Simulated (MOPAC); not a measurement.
# PM3 run of C2H4ClNOSi (SMILES C[SiH](Cl)N=C=O)

What is the vertical ionisation energy of C2H4ClNOSi at PM3? 

The calculation is run with MOPAC 23.2.5.

4 further runs of the same task are left out: 1 that didn't finish, 3 set aside as unsound or not needed.

**1. Starting point**

The species is C2H4ClNOSi (10 atoms), meant as a singlet with charge 0. SMILES: `C[SiH](Cl)N=C=O`. Geometry: optimised at PM3. This is one conformer, not always the lowest.

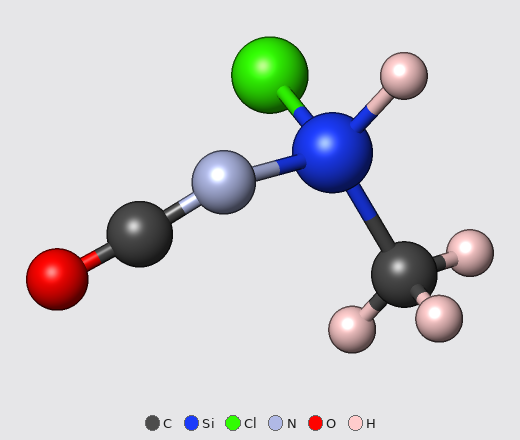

Viewed from a chosen angle; carbon dark grey, silicon blue, chlorine green, nitrogen light blue, oxygen red, hydrogen pink.

**2. The harmonic vibrations at PM3**

mol.mop

```
PM3 THERMO(298,398,100) FORCE AUX(PRECISION=9) THREADS=1
C2H4ClNOSi charge 0

C     -0.131742 +1    -1.473305 +1    -0.082661 +1
Si     0.804111 +1     0.136786 +1    -0.004769 +1
Cl     1.304834 +1     0.684724 +1    -1.973297 +1
N     -0.152208 +1     1.444618 +1     0.645228 +1
C     -1.214316 +1     2.038787 +1     0.427037 +1
O     -2.193480 +1     2.705981 +1     0.361543 +1
H     -1.044717 +1    -1.398099 +1    -0.681905 +1
H     -0.421344 +1    -1.816312 +1     0.916755 +1
H      0.486261 +1    -2.259805 +1    -0.530698 +1
H      2.069928 +1     0.034501 +1     0.792947 +1
```

Launch:

```bash
mopac mol.mop
```

mol.out:

```text
MOPAC v23.2.5
PM3 CALCULATION RESULTS
[...]
           Empirical Formula: C2 H4 N O Si Cl  =    10 atoms
      MOLECULAR POINT GROUP   :   C1
[...]
 DIPOLE           X         Y         Z       TOTAL
 POINT-CHG.    -1.695    -1.608    -2.786     3.637
 HYBRID        -0.494     0.030     0.732     0.883
 SUM           -2.190    -1.579    -2.055     3.393
          GRADIENT NORM =   0.13148
[...]
          ZERO POINT ENERGY      37.039 KCAL/MOL
[...]
 FREQUENCY            44.78         C  1 -- Si 2         +25.9% (855.5%)      1.4%
[...]
 FREQUENCY            88.89         Si 2 -- C  5         +17.7% (522.7%)     70.3%
[...]
 FREQUENCY          2275.52         C  5 -- O  6         +38.0% ( 89.1%)    100.0%
[...]
 FREQUENCY          3116.33         C  1 -- H  9         +59.6% ( 79.5%)     98.5%
[...]
 FREQUENCY          3122.69         C  1 -- H  7         +59.1% ( 79.2%)     98.6%
[...]
 FREQUENCY          3222.34         C  1 -- H  7         +37.3% ( 58.6%)     97.8%
[...]
   TEMP. (K)   PARTITION FUNCTION   H.O.F.    ENTHALPY  HEAT CAPACITY ENTROPY
                                   KCAL/MOL   CAL/MOLE    CAL/K/MOL  CAL/K/MOL
 298.00  VIB.     0.2794D+03                  3405.8290    20.4917    22.6225
         ROT.     0.3872D+06                   888.2803     2.9808    28.5498
         INT.     0.1082D+09                  4294.1093    23.4725    51.1723
         TRA.     0.1296D+28                  1480.4672     4.9680    40.2987
         TOT.                      -94.579    5774.5764    28.4405    91.4710
 298.00  VIB.     0.2794D+03                  3405.8290    20.4917    22.6225
         ROT.     0.3872D+06                   888.2803     2.9808    28.5498
[...]
           FORCE CONSTANT IN CARTESIAN COORDINATES (Millidynes/A)
    ATOM   CHEMICAL       X               Y               Z
   NUMBER   SYMBOL  FORCE CONSTANT  FORCE CONSTANT  FORCE CONSTANT
      1       C        4.847139        7.650126        7.654228
      2      Si        3.770388        2.818460        5.204866
      3      Cl        0.268179        1.224735        0.161412
      4       N        1.112961        1.307737       16.395511
      5       C        1.327560        1.385109       26.293747
      6       O        0.422319        0.360591       16.280361
      7       H        1.281571        1.749814        3.791155
      8       H        1.219718        4.911185        0.653716
      9       H        1.181117        1.687202        3.911742
     10       H        0.541679        0.641200        1.508927
[...]
 * JOB ENDED NORMALLY *
[...]
```

Wall time 0.14 s (1 thread of Intel Xeon Platinum 8375C at 2.90GHz (Ice Lake), shared host).

**3. The doublet cation: the energy at PM3**

Edit mol.mop of step 2 so:

```diff
@@ -1,3 +1,3 @@
-PM3 THERMO(298,398,100) FORCE AUX(PRECISION=9) THREADS=1
-C2H4ClNOSi charge 0
+PM3 DOUBLET 1SCF DISP CHARGE=1 AUX(PRECISION=6) THREADS=1
+
```

Launch:

```bash
mopac mol.mop
```

mol.out:

```text
MOPAC v23.2.5
PM3 CALCULATION RESULTS
[...]
           Empirical Formula: C2 H4 N O Si Cl  =    10 atoms
      MOLECULAR POINT GROUP   :   C1
[...]
     SCF FIELD WAS ACHIEVED
[...]
                              SUM =        127.24819 KCAL/MOL = FINAL HEAT OF FORMATION
          TOTAL ENERGY            =      -1136.47289 EV
          ELECTRONIC ENERGY       =      -3491.31510 EV
          CORE-CORE REPULSION     =       2354.84220 EV
          COSMO AREA              =        145.15 SQUARE ANGSTROMS
          COSMO VOLUME            =        138.04 CUBIC ANGSTROMS
          IONIZATION POTENTIAL    =         14.532202 EV
          ALPHA SOMO LUMO (EV)    =        -14.597 -6.203
          BETA  SOMO LUMO (EV)    =        -14.532 -9.136
          NO. OF ALPHA ELECTRONS  =         17
          NO. OF BETA  ELECTRONS  =         16
          MOLECULAR WEIGHT        =        121.5982         POINT GROUP:  C1
[...]
                             CARTESIAN COORDINATES
   1    C       -0.131742000    -1.473305000    -0.082661000
   2   Si        0.804111000     0.136786000    -0.004769000
   3   Cl        1.304834000     0.684724000    -1.973297000
   4    N       -0.152208000     1.444618000     0.645228000
   5    C       -1.214316000     2.038787000     0.427037000
   6    O       -2.193480000     2.705981000     0.361543000
   7    H       -1.044717000    -1.398099000    -0.681905000
   8    H       -0.421344000    -1.816312000     0.916755000
   9    H        0.486261000    -2.259805000    -0.530698000
  10    H        2.069928000     0.034501000     0.792947000
           Empirical Formula: C2 H4 N O Si Cl  =    10 atoms
[...]
              NET ATOMIC CHARGES AND DIPOLE CONTRIBUTIONS
  ATOM NO.   TYPE          CHARGE      No. of ELECS.   s-Pop       p-Pop
    1          C          -0.302937        4.3029     1.16565     3.13729
    2         Si           0.936224        3.0638     0.96535     2.09843
    3         Cl          -0.211074        7.2111     1.97447     5.23660
    4          N           0.011539        4.9885     1.52060     3.46786
    5          C           0.315984        3.6840     1.22588     2.45814
    6          O           0.062639        5.9374     1.85109     4.08627
    7          H           0.077648        0.9224     0.92235
    8          H           0.086091        0.9139     0.91391
    9          H           0.116098        0.8839     0.88390
   10          H          -0.092211        1.0922     1.09221
 DIPOLE           X         Y         Z       TOTAL
 POINT-CHG.    -1.890    -0.167     4.370     4.764
 HYBRID        -0.879     0.341     0.076     0.945
 SUM           -2.768     0.174     4.446     5.240
[...]
                    (S**2)  =    0.792915
[...]
 * JOB ENDED NORMALLY *
[...]
```

Wall time 0.12 s (1 thread of Intel Xeon Platinum 8375C at 2.90GHz (Ice Lake), shared host).

**4. Summary of results**

At PM3:

| quantity | value |
| --- | --- |
| run 2, PM3: heat of formation | -94.6 kcal/mol |
| run 2, PM3: lowest harmonic wavenumber | 45 cm⁻¹ |
| run 2, PM3: highest harmonic wavenumber | 3222 cm⁻¹ |
| run 2, PM3: zero-point energy | 155.0 kJ/mol |
| doublet cation: total energy | -41.76461 Eh |
| doublet cation: HOMO energy (over α and β) | -14.53 eV |
| doublet cation: LUMO energy (over α and β) | -9.14 eV |
| doublet cation: heat of formation | 127.2 kcal/mol |
| doublet cation: ⟨S²⟩ | 0.793 |
| vertical ionisation energy (to the doublet cation) | 9.619 eV |

In words: The vertical ionisation energy comes to 9.62 eV (928 kJ/mol). All 24 modes (run 2, PM3) are real, so the shape is a minimum at this level.
